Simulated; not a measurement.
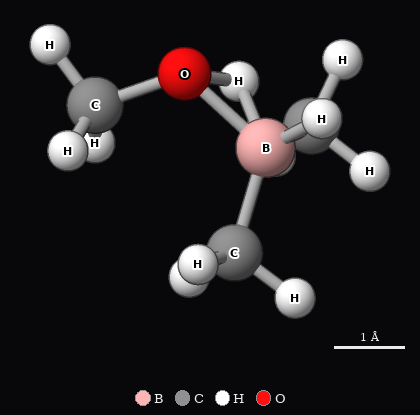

*The structure as given in the input (ball-and-stick view, seen at a tilt).*

Bond lengths as drawn: B–C 1.59 to 1.80 Å, B–H 1.20 to 1.44 Å, B–O 1.59 Å, C–H 1.09 to 1.10 Å, C–O 1.42 Å and H–O 1.24 Å.

C3H11BO: molecular dynamics (part 1 of 3)

The run: molecular dynamics of C3H11BO. Method and program: RKS PBE0-D4/6-31G*.

It belongs to a series of runs on one base structure; here: dynamics from the highest image of the converged band.

**The input**
```yaml
crystal:
  periodic: [false, false, false]
  atoms:
    - { symbol: B, position_ang: [0.044969, -0.346314, 0.081097] }
    - { symbol: C, position_ang: [-0.218261, -0.121263, 1.8426] }
    - { symbol: H, position_ang: [-1.19373, -0.40014, 2.256931] }
    - { symbol: H, position_ang: [0.566669, -0.293947, 2.589976] }
    - { symbol: H, position_ang: [-0.230222, 0.962076, 1.686088] }
    - { symbol: H, position_ang: [1.099476, 0.176539, -0.164349] }
    - { symbol: C, position_ang: [-1.242472, 0.116604, -0.725] }
    - { symbol: H, position_ang: [-2.187571, -0.313522, -0.370424] }
    - { symbol: H, position_ang: [-1.347526, 1.207388, -0.679726] }
    - { symbol: H, position_ang: [-1.142088, -0.139235, -1.787944] }
    - { symbol: O, position_ang: [0.315413, -1.912344, 0.121962] }
    - { symbol: C, position_ang: [-0.767109, -2.778123, -0.169602] }
    - { symbol: H, position_ang: [-0.434664, -3.804547, 0.009176] }
    - { symbol: H, position_ang: [-1.642782, -2.573054, 0.461318] }
    - { symbol: H, position_ang: [-1.062157, -2.67154, -1.218196] }
    - { symbol: H, position_ang: [0.119056, -1.286277, 1.168691] }
basis:
  gaussian: { orbitals: "6-31G*" }
hamiltonian:
  xc: pbe0
  dispersion: d4
md:
  timestep: 0.5
  n_steps: 200
  ensemble: nve
  temperature: 100.0
  initial_velocities: maxwell_boltzmann
  seed: 11854
```

Machine: 2 threads of Intel Xeon (Granite Rapids), 32 GiB of memory available, shared host.

Launch command:
```bash
dft run input.yaml --threads 2 --pin off --max-ram 3072MiB --backend cpu --events-out ev --progress --plain --runs-dir out
```

**The program's output**
```
Engine: dft, x86_64-unknown-linux-gnu
Functional definition: PBE0
  parameter a = 0.25
  parameter kappa = 0.804
  parameter beta = 0.06672455060314922
  exchange = (1 - a)*pbe_x(kappa = kappa, mu = beta*pi^2/3) + a*exact_x
  correlation = pbe_c(beta = beta)
1179 factors; integrals over basis functions are off by at most 4.4e-4 eV
mean field evaluation 1: about -5998.3653 eV, gradient 5.5e1 eV
mean field evaluation 2: about -5997.6572 eV, gradient 5.7e1 eV
mean field evaluation 4: about -6005.0937 eV, gradient 2.8e0 eV
mean field evaluation 8: about -6005.1314 eV, gradient 9.0e-2 eV
mean field -6005.13142742 eV, -220.6845095334 hartree, gradient 5.3e-5 eV, S^2 0.000000; 0 other end points of the search recorded, 0 dependent functions left out
the calculation of the forces begins
reference -6005.13144562 eV, -220.6845102023 hartree; 21, 21 occupied and 76, 76 virtual orbitals, 1179 factors
md step     0: t =     0.00 fs  T =   100.0 K  F+E_penalty+E_count = -6005.37082995 eV  E_kin = 0.180964 eV  conserved = -6005.18986595 eV  (24 SCF iters)
these checks for a lower state are left out or cut short: starts, cluster_reference, orbital_swaps, neighbouring_geometries, increment
1179 factors; integrals over basis functions are off by at most 4.5e-4 eV
mean field evaluation 16: about -6005.1011 eV, gradient 7.3e-1 eV
mean field -6005.12584267 eV, -220.6843042975 hartree, gradient 7.3e-6 eV, S^2 0.000000; 0 other end points of the search recorded, 0 dependent functions left out
the calculation of the forces begins
reference -6005.12586088 eV, -220.6843049667 hartree; 21, 21 occupied and 76, 76 virtual orbitals, 1179 factors
md step     1: t =     0.50 fs  T =    97.0 K  F+E_penalty+E_count = -6005.36527430 eV  E_kin = 0.175517 eV  conserved = -6005.18975778 eV  (30 SCF iters)
[... from here on the SCF iterations and repeated set-up lines of each step are left out, up to the last step ...]
md step     2: t =     1.00 fs  T =    88.8 K  F+E_penalty+E_count = -6005.35018294 eV  E_kin = 0.160678 eV  conserved = -6005.18950512 eV  (29 SCF iters)
md step     3: t =     1.50 fs  T =    77.5 K  F+E_penalty+E_count = -6005.32945818 eV  E_kin = 0.140274 eV  conserved = -6005.18918436 eV  (24 SCF iters)
md step     4: t =     2.00 fs  T =    65.9 K  F+E_penalty+E_count = -6005.30809712 eV  E_kin = 0.119212 eV  conserved = -6005.18888500 eV  (24 SCF iters)
md step     5: t =     2.50 fs  T =    56.4 K  F+E_penalty+E_count = -6005.29078481 eV  E_kin = 0.102101 eV  conserved = -6005.18868399 eV  (23 SCF iters)
md step     6: t =     3.00 fs  T =    50.9 K  F+E_penalty+E_count = -6005.28068565 eV  E_kin = 0.092062 eV  conserved = -6005.18862318 eV  (22 SCF iters)
md step     7: t =     3.50 fs  T =    49.8 K  F+E_penalty+E_count = -6005.27877515 eV  E_kin = 0.090075 eV  conserved = -6005.18869993 eV  (23 SCF iters)
md step     8: t =     4.00 fs  T =    52.5 K  F+E_penalty+E_count = -6005.28386636 eV  E_kin = 0.094994 eV  conserved = -6005.18887273 eV  (23 SCF iters)
md step     9: t =     4.50 fs  T =    57.6 K  F+E_penalty+E_count = -6005.29325872 eV  E_kin = 0.104182 eV  conserved = -6005.18907658 eV  (24 SCF iters)
md step    10: t =     5.00 fs  T =    63.3 K  F+E_penalty+E_count = -6005.30376112 eV  E_kin = 0.114518 eV  conserved = -6005.18924360 eV  (23 SCF iters)
md step    11: t =     5.50 fs  T =    68.2 K  F+E_penalty+E_count = -6005.31276528 eV  E_kin = 0.123443 eV  conserved = -6005.18932199 eV  (29 SCF iters)
md step    12: t =     6.00 fs  T =    71.7 K  F+E_penalty+E_count = -6005.31907215 eV  E_kin = 0.129784 eV  conserved = -6005.18928797 eV  (29 SCF iters)
md step    13: t =     6.50 fs  T =    74.1 K  F+E_penalty+E_count = -6005.32326668 eV  E_kin = 0.134114 eV  conserved = -6005.18915258 eV  (29 SCF iters)
md step    14: t =     7.00 fs  T =    76.6 K  F+E_penalty+E_count = -6005.32754356 eV  E_kin = 0.138584 eV  conserved = -6005.18895960 eV  (29 SCF iters)
md step    15: t =     7.50 fs  T =    80.8 K  F+E_penalty+E_count = -6005.33502229 eV  E_kin = 0.146249 eV  conserved = -6005.18877376 eV  (28 SCF iters)
md step    16: t =     8.00 fs  T =    88.5 K  F+E_penalty+E_count = -6005.34873781 eV  E_kin = 0.160076 eV  conserved = -6005.18866224 eV  (28 SCF iters)
md step    17: t =     8.50 fs  T =   100.5 K  F+E_penalty+E_count = -6005.37060761 eV  E_kin = 0.181933 eV  conserved = -6005.18867490 eV  (28 SCF iters)
md step    18: t =     9.00 fs  T =   117.1 K  F+E_penalty+E_count = -6005.40069211 eV  E_kin = 0.211862 eV  conserved = -6005.18883001 eV  (26 SCF iters)
md step    19: t =     9.50 fs  T =   137.0 K  F+E_penalty+E_count = -6005.43696367 eV  E_kin = 0.247852 eV  conserved = -6005.18911203 eV  (28 SCF iters, 3 dispersion substeps)
md step    20: t =    10.00 fs  T =   158.1 K  F+E_penalty+E_count = -6005.47563400 eV  E_kin = 0.286163 eV  conserved = -6005.18947139 eV  (28 SCF iters, 3 dispersion substeps)
md step    21: t =    10.50 fs  T =   178.0 K  F+E_penalty+E_count = -6005.51201872 eV  E_kin = 0.322198 eV  conserved = -6005.18982028 eV  (27 SCF iters, 3 dispersion substeps)
md step    22: t =    11.00 fs  T =   194.5 K  F+E_penalty+E_count = -6005.54197456 eV  E_kin = 0.351953 eV  conserved = -6005.19002201 eV  (27 SCF iters, 3 dispersion substeps)
md step    23: t =    11.50 fs  T =   206.7 K  F+E_penalty+E_count = -6005.56397194 eV  E_kin = 0.374063 eV  conserved = -6005.18990939 eV  (27 SCF iters, 3 dispersion substeps)
md step    24: t =    12.00 fs  T =   216.6 K  F+E_penalty+E_count = -6005.58140862 eV  E_kin = 0.392018 eV  conserved = -6005.18939090 eV  (28 SCF iters, 3 dispersion substeps)
md step    25: t =    12.50 fs  T =   229.3 K  F+E_penalty+E_count = -6005.60352467 eV  E_kin = 0.414879 eV  conserved = -6005.18864612 eV  (27 SCF iters, 3 dispersion substeps)
md step    26: t =    13.00 fs  T =   250.7 K  F+E_penalty+E_count = -6005.64195766 eV  E_kin = 0.453759 eV  conserved = -6005.18819916 eV  (27 SCF iters, 3 dispersion substeps)
md step    27: t =    13.50 fs  T =   284.1 K  F+E_penalty+E_count = -6005.70264452 eV  E_kin = 0.514120 eV  conserved = -6005.18852462 eV  (27 SCF iters, 3 dispersion substeps)
md step    28: t =    14.00 fs  T =   326.4 K  F+E_penalty+E_count = -6005.78028059 eV  E_kin = 0.590714 eV  conserved = -6005.18956661 eV  (27 SCF iters, 3 dispersion substeps)
md step    29: t =    14.50 fs  T =   369.6 K  F+E_penalty+E_count = -6005.85952937 eV  E_kin = 0.668797 eV  conserved = -6005.19073201 eV  (27 SCF iters, 3 dispersion substeps)
md step    30: t =    15.00 fs  T =   404.4 K  F+E_penalty+E_count = -6005.92320237 eV  E_kin = 0.731792 eV  conserved = -6005.19141032 eV  (27 SCF iters, 3 dispersion substeps)
md step    31: t =    15.50 fs  T =   425.4 K  F+E_penalty+E_count = -6005.96128058 eV  E_kin = 0.769880 eV  conserved = -6005.19140037 eV  (27 SCF iters, 3 dispersion substeps)
md step    32: t =    16.00 fs  T =   432.9 K  F+E_penalty+E_count = -6005.97419977 eV  E_kin = 0.783330 eV  conserved = -6005.19086937 eV  (24 SCF iters, 3 dispersion substeps)
md step    33: t =    16.50 fs  T =   431.3 K  F+E_penalty+E_count = -6005.97056795 eV  E_kin = 0.780457 eV  conserved = -6005.19011137 eV  (24 SCF iters, 3 dispersion substeps)
md step    34: t =    17.00 fs  T =   427.3 K  F+E_penalty+E_count = -6005.96272547 eV  E_kin = 0.773344 eV  conserved = -6005.18938119 eV  (25 SCF iters, 3 dispersion substeps)
md step    35: t =    17.50 fs  T =   427.6 K  F+E_penalty+E_count = -6005.96269293 eV  E_kin = 0.773841 eV  conserved = -6005.18885172 eV  (25 SCF iters, 3 dispersion substeps)
md step    36: t =    18.00 fs  T =   436.9 K  F+E_penalty+E_count = -6005.97929118 eV  E_kin = 0.790660 eV  conserved = -6005.18863131 eV  (24 SCF iters, 3 dispersion substeps)
md step    37: t =    18.50 fs  T =   457.3 K  F+E_penalty+E_count = -6006.01628659 eV  E_kin = 0.827507 eV  conserved = -6005.18877983 eV  (24 SCF iters, 3 dispersion substeps)
md step    38: t =    19.00 fs  T =   487.4 K  F+E_penalty+E_count = -6006.07137927 eV  E_kin = 0.882081 eV  conserved = -6005.18929838 eV  (26 SCF iters, 3 dispersion substeps)
md step    39: t =    19.50 fs  T =   522.8 K  F+E_penalty+E_count = -6006.13618768 eV  E_kin = 0.946086 eV  conserved = -6005.19010160 eV  (25 SCF iters, 3 dispersion substeps)
md step    40: t =    20.00 fs  T =   556.3 K  F+E_penalty+E_count = -6006.19764784 eV  E_kin = 1.006663 eV  conserved = -6005.19098516 eV  (24 SCF iters, 3 dispersion substeps)
md step    41: t =    20.50 fs  T =   580.0 K  F+E_penalty+E_count = -6006.24128918 eV  E_kin = 1.049673 eV  conserved = -6005.19161587 eV  (24 SCF iters, 3 dispersion substeps)
md step    42: t =    21.00 fs  T =   588.4 K  F+E_penalty+E_count = -6006.25641968 eV  E_kin = 1.064806 eV  conserved = -6005.19161358 eV  (24 SCF iters, 3 dispersion substeps)
md step    43: t =    21.50 fs  T =   580.8 K  F+E_penalty+E_count = -6006.24178325 eV  E_kin = 1.050972 eV  conserved = -6005.19081131 eV  (24 SCF iters, 3 dispersion substeps)
md step    44: t =    22.00 fs  T =   562.7 K  F+E_penalty+E_count = -6006.20786018 eV  E_kin = 1.018294 eV  conserved = -6005.18956656 eV  (24 SCF iters, 3 dispersion substeps)
md step    45: t =    22.50 fs  T =   543.2 K  F+E_penalty+E_count = -6006.17167866 eV  E_kin = 0.982997 eV  conserved = -6005.18868135 eV  (24 SCF iters, 3 dispersion substeps)
md step    46: t =    23.00 fs  T =   528.8 K  F+E_penalty+E_count = -6006.14564154 eV  E_kin = 0.956915 eV  conserved = -6005.18872612 eV  (24 SCF iters, 3 dispersion substeps)
md step    47: t =    23.50 fs  T =   519.5 K  F+E_penalty+E_count = -6006.12962595 eV  E_kin = 0.940146 eV  conserved = -6005.18947959 eV  (24 SCF iters, 3 dispersion substeps)
md step    48: t =    24.00 fs  T =   510.4 K  F+E_penalty+E_count = -6006.11380260 eV  E_kin = 0.923562 eV  conserved = -6005.19024071 eV  (24 SCF iters, 3 dispersion substeps)
md step    49: t =    24.50 fs  T =   496.0 K  F+E_penalty+E_count = -6006.08817397 eV  E_kin = 0.897638 eV  conserved = -6005.19053577 eV  (24 SCF iters, 3 dispersion substeps)
md step    50: t =    25.00 fs  T =   474.7 K  F+E_penalty+E_count = -6006.04934758 eV  E_kin = 0.858992 eV  conserved = -6005.19035579 eV  (24 SCF iters, 3 dispersion substeps)
md step    51: t =    25.50 fs  T =   448.1 K  F+E_penalty+E_count = -6006.00088875 eV  E_kin = 0.810961 eV  conserved = -6005.18992774 eV  (24 SCF iters, 3 dispersion substeps)
md step    52: t =    26.00 fs  T =   420.3 K  F+E_penalty+E_count = -6005.95008861 eV  E_kin = 0.760622 eV  conserved = -6005.18946622 eV  (25 SCF iters, 3 dispersion substeps)
md step    53: t =    26.50 fs  T =   395.4 K  F+E_penalty+E_count = -6005.90468465 eV  E_kin = 0.715591 eV  conserved = -6005.18909348 eV  (25 SCF iters, 3 dispersion substeps)
md step    54: t =    27.00 fs  T =   376.9 K  F+E_penalty+E_count = -6005.87085007 eV  E_kin = 0.681981 eV  conserved = -6005.18886937 eV  (24 SCF iters, 3 dispersion substeps)
md step    55: t =    27.50 fs  T =   366.5 K  F+E_penalty+E_count = -6005.85214515 eV  E_kin = 0.663309 eV  conserved = -6005.18883584 eV  (24 SCF iters, 3 dispersion substeps)
md step    56: t =    28.00 fs  T =   364.6 K  F+E_penalty+E_count = -6005.84881799 eV  E_kin = 0.659786 eV  conserved = -6005.18903179 eV  (24 SCF iters, 3 dispersion substeps)
md step    57: t =    28.50 fs  T =   369.0 K  F+E_penalty+E_count = -6005.85725644 eV  E_kin = 0.667793 eV  conserved = -6005.18946394 eV  (24 SCF iters, 3 dispersion substeps)
md step    58: t =    29.00 fs  T =   375.8 K  F+E_penalty+E_count = -6005.87004376 eV  E_kin = 0.680004 eV  conserved = -6005.19004009 eV  (24 SCF iters, 3 dispersion substeps)
md step    59: t =    29.50 fs  T =   379.7 K  F+E_penalty+E_count = -6005.87760717 eV  E_kin = 0.687106 eV  conserved = -6005.19050150 eV  (25 SCF iters, 3 dispersion substeps)
md step    60: t =    30.00 fs  T =   376.8 K  F+E_penalty+E_count = -6005.87231225 eV  E_kin = 0.681845 eV  conserved = -6005.19046706 eV  (25 SCF iters, 3 dispersion substeps)
md step    61: t =    30.50 fs  T =   367.1 K  F+E_penalty+E_count = -6005.85407730 eV  E_kin = 0.664354 eV  conserved = -6005.18972341 eV  (24 SCF iters, 3 dispersion substeps)
md step    62: t =    31.00 fs  T =   356.2 K  F+E_penalty+E_count = -6005.83314736 eV  E_kin = 0.644508 eV  conserved = -6005.18863946 eV  (24 SCF iters, 3 dispersion substeps)
md step    63: t =    31.50 fs  T =   351.7 K  F+E_penalty+E_count = -6005.82447218 eV  E_kin = 0.636362 eV  conserved = -6005.18811045 eV  (24 SCF iters, 3 dispersion substeps)
md step    64: t =    32.00 fs  T =   357.2 K  F+E_penalty+E_count = -6005.83513915 eV  E_kin = 0.646450 eV  conserved = -6005.18868960 eV  (24 SCF iters, 3 dispersion substeps)
md step    65: t =    32.50 fs  T =   368.6 K  F+E_penalty+E_count = -6005.85685133 eV  E_kin = 0.666948 eV  conserved = -6005.18990335 eV  (24 SCF iters, 3 dispersion substeps)
md step    66: t =    33.00 fs  T =   376.7 K  F+E_penalty+E_count = -6005.87246446 eV  E_kin = 0.681674 eV  conserved = -6005.19079019 eV  (24 SCF iters, 3 dispersion substeps)
md step    67: t =    33.50 fs  T =   375.0 K  F+E_penalty+E_count = -6005.86948601 eV  E_kin = 0.678632 eV  conserved = -6005.19085407 eV  (25 SCF iters, 3 dispersion substeps)
md step    68: t =    34.00 fs  T =   363.2 K  F+E_penalty+E_count = -6005.84748816 eV  E_kin = 0.657226 eV  conserved = -6005.19026243 eV  (24 SCF iters, 3 dispersion substeps)
md step    69: t =    34.50 fs  T =   346.2 K  F+E_penalty+E_count = -6005.81603069 eV  E_kin = 0.626581 eV  conserved = -6005.18944945 eV  (24 SCF iters, 3 dispersion substeps)
md step    70: t =    35.00 fs  T =   331.3 K  F+E_penalty+E_count = -6005.78827087 eV  E_kin = 0.599501 eV  conserved = -6005.18876991 eV  (24 SCF iters, 3 dispersion substeps)
md step    71: t =    35.50 fs  T =   324.4 K  F+E_penalty+E_count = -6005.77540184 eV  E_kin = 0.586999 eV  conserved = -6005.18840257 eV  (24 SCF iters, 3 dispersion substeps)
md step    72: t =    36.00 fs  T =   328.9 K  F+E_penalty+E_count = -6005.78364799 eV  E_kin = 0.595256 eV  conserved = -6005.18839212 eV  (24 SCF iters, 3 dispersion substeps)
md step    73: t =    36.50 fs  T =   345.2 K  F+E_penalty+E_count = -6005.81338926 eV  E_kin = 0.624681 eV  conserved = -6005.18870849 eV  (25 SCF iters, 3 dispersion substeps)
md step    74: t =    37.00 fs  T =   370.4 K  F+E_penalty+E_count = -6005.85956605 eV  E_kin = 0.670289 eV  conserved = -6005.18927736 eV  (25 SCF iters, 3 dispersion substeps)
md step    75: t =    37.50 fs  T =   399.5 K  F+E_penalty+E_count = -6005.91289901 eV  E_kin = 0.722928 eV  conserved = -6005.18997148 eV  (25 SCF iters, 3 dispersion substeps)
md step    76: t =    38.00 fs  T =   426.3 K  F+E_penalty+E_count = -6005.96201131 eV  E_kin = 0.771431 eV  conserved = -6005.19058018 eV  (24 SCF iters, 3 dispersion substeps)
md step    77: t =    38.50 fs  T =   445.4 K  F+E_penalty+E_count = -6005.99681899 eV  E_kin = 0.806008 eV  conserved = -6005.19081119 eV  (24 SCF iters, 3 dispersion substeps)
md step    78: t =    39.00 fs  T =   454.5 K  F+E_penalty+E_count = -6006.01298758 eV  E_kin = 0.822566 eV  conserved = -6005.19042175 eV  (24 SCF iters, 3 dispersion substeps)
md step    79: t =    39.50 fs  T =   456.4 K  F+E_penalty+E_count = -6006.01537848 eV  E_kin = 0.825875 eV  conserved = -6005.18950354 eV  (26 SCF iters, 3 dispersion substeps)
md step    80: t =    40.00 fs  T =   457.5 K  F+E_penalty+E_count = -6006.01648698 eV  E_kin = 0.827832 eV  conserved = -6005.18865454 eV  (27 SCF iters, 3 dispersion substeps)
md step    81: t =    40.50 fs  T =   463.8 K  F+E_penalty+E_count = -6006.02791349 eV  E_kin = 0.839316 eV  conserved = -6005.18859786 eV  (27 SCF iters, 3 dispersion substeps)
md step    82: t =    41.00 fs  T =   475.8 K  F+E_penalty+E_count = -6006.05044498 eV  E_kin = 0.861000 eV  conserved = -6005.18944545 eV  (27 SCF iters, 3 dispersion substeps)
md step    83: t =    41.50 fs  T =   487.4 K  F+E_penalty+E_count = -6006.07256699 eV  E_kin = 0.882010 eV  conserved = -6005.19055687 eV  (28 SCF iters, 3 dispersion substeps)
md step    84: t =    42.00 fs  T =   490.7 K  F+E_penalty+E_count = -6006.07923042 eV  E_kin = 0.888024 eV  conserved = -6005.19120611 eV  (28 SCF iters, 3 dispersion substeps)
md step    85: t =    42.50 fs  T =   481.3 K  F+E_penalty+E_count = -6006.06205339 eV  E_kin = 0.870905 eV  conserved = -6005.19114794 eV  (28 SCF iters, 3 dispersion substeps)
md step    86: t =    43.00 fs  T =   460.0 K  F+E_penalty+E_count = -6006.02303647 eV  E_kin = 0.832461 eV  conserved = -6005.19057578 eV  (28 SCF iters, 3 dispersion substeps)
```

Cost: the PBE0-D4/6-31G* dynamics run behind this (16 atoms in its input) took 7 min of wall time on 2 threads of Intel Xeon 6975P-C (Granite Rapids). The machine was shared with other jobs. The program was a development build.
